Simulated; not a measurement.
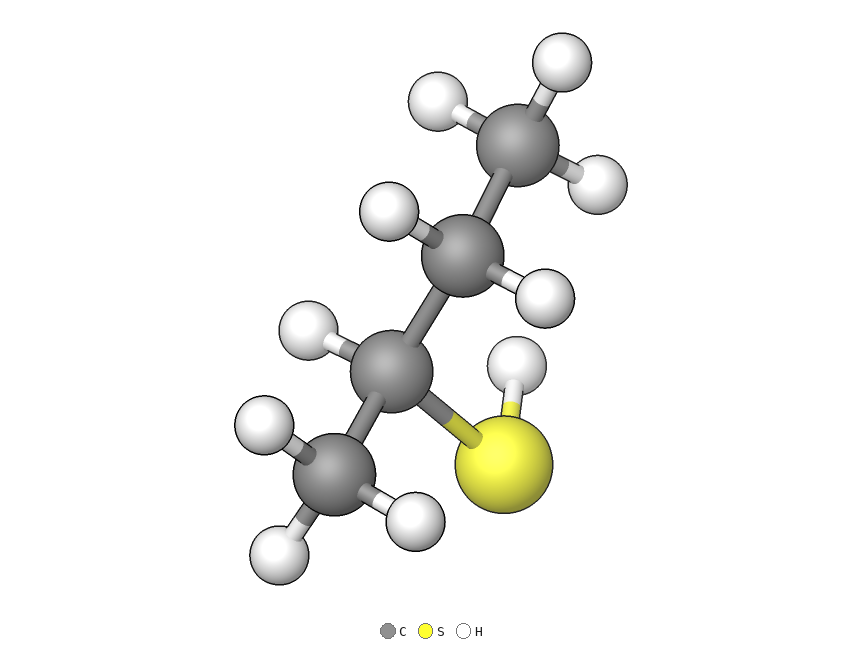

The computed structure is the end point of a PBE-D4/def2-SVP optimisation. No frequency run is at hand to confirm it as a minimum.

Give the structural formula.

SMILES: CC[C@H](C)S

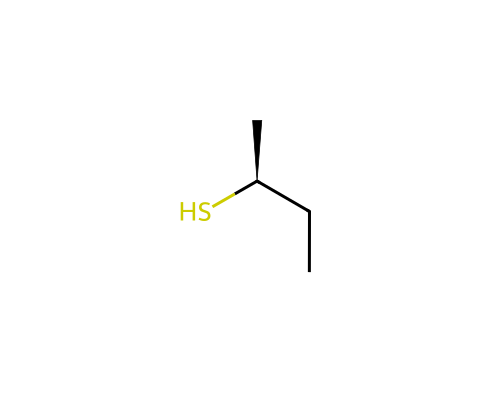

The calculation behind this (15 atoms in its input) took 10 s of wall time on 4 threads of Intel Xeon. The host was shared with other jobs. The program was a development build.
